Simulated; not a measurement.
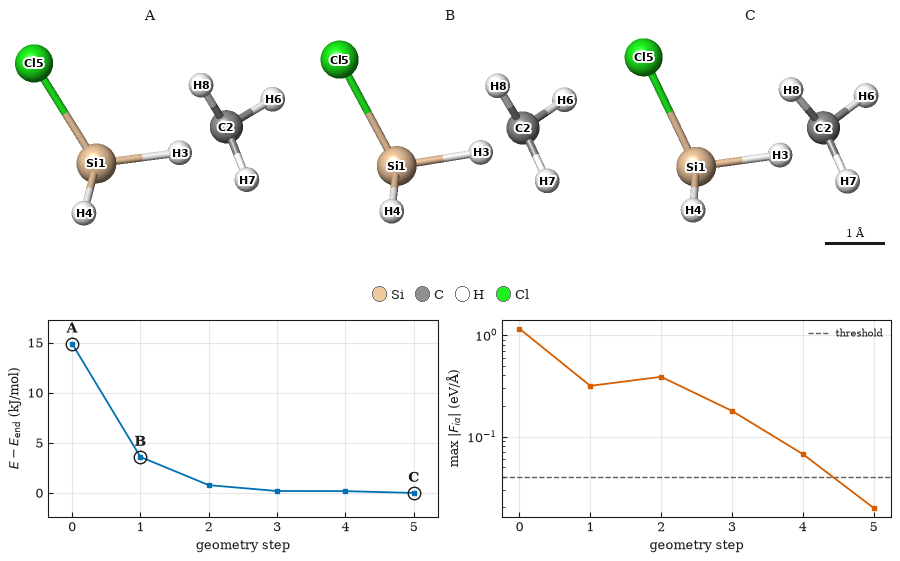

Frames of a constrained relaxation of CH₅ClSi, marked on the history of the run. Style: ball-and-stick. Shown at a tilt.

The reaction that was planned forms C2–H3 and breaks Si1–C2, Si1–H3 (atoms numbered from 1 in input order).

These are results of an electronic-structure code, RKS PBE0-D4/def2-SVP, not measurements.

Input
```yaml
crystal:
  periodic: [false, false, false]
  atoms:
    - {symbol: Si, position_ang: [-0.765800, 1.245300, -0.087500]}
    - {symbol: C, position_ang: [0.488800, -0.875300, -0.266800]}
    - {symbol: H, position_ang: [0.072900, 0.473200, -1.021500]}
    - {symbol: H, position_ang: [-1.862700, 0.504500, 0.510000]}
    - {symbol: Cl, position_ang: [0.201000, 2.132500, 1.461800]}
    - {symbol: H, position_ang: [1.360700, -1.003100, -0.894200]}
    - {symbol: H, position_ang: [-0.265300, -1.617400, -0.476100]}
    - {symbol: H, position_ang: [0.770400, -0.859700, 0.774400]}
basis:
  gaussian: {orbitals: def2-SVP}
hamiltonian: {xc: pbe0, dispersion: d4}
relax: {f_tol: 0.04, max_steps: 150, escape_saddle: false, constraints: [{distance: [1, 2]}, {distance: [0, 1]}, {distance: [0, 2]}]}
```

Command:
```bash
dft run in.yaml --threads 2 --pin off --events-out ev --progress --plain --max-ram 4352MiB
```

**What happens along the run?**

After 5 geometry steps the energy has fallen by 14.9 kJ/mol. Largest force component left free by the constraints: 1.2 eV/Å at the start, 0.02 eV/Å at the end. The largest move after the best rigid fit is that of Cl5, 0.19 Å. By element the largest moves are Cl 0.19 Å, H 0.19 Å, Si 0.08 Å, C 0.06 Å. Some distances before and after: Si1–Cl5 2.030 → 2.101 Å, Si1–H4 1.452 → 1.502 Å, C2–H7 1.079 → 1.095 Å, C2–H6 1.082 → 1.096 Å. Bond angles that change, for instance: H3–Si1–H4 115.0° → 107.4°, H3–Si1–Cl5 116.2° → 109.7°, H6–C2–H8 110.6° → 112.9°. From step 0 to 1: H6 moves most (0.16 Å), energy −11.3 kJ/mol. From step 1 to 5: H8 moves most (0.14 Å), energy −3.60 kJ/mol.

| step | E − E(0), kJ/mol | largest force component, eV/Å |
| --- | --- | --- |
| 0 | 0.00 | 1.1536 |
| 1 | -11.31 | 0.3156 |
| 2 | -14.13 | 0.3874 |
| 3 | -14.71 | 0.1791 |
| 4 | -14.72 | 0.0673 |
| 5 | -14.90 | 0.0198 |

Timing: the PBE0-D4/def2-SVP run behind this (8 atoms in its input) took 10 s of wall time on 2 threads of Arm Neoverse V1. The host was shared, and the program was a development build.
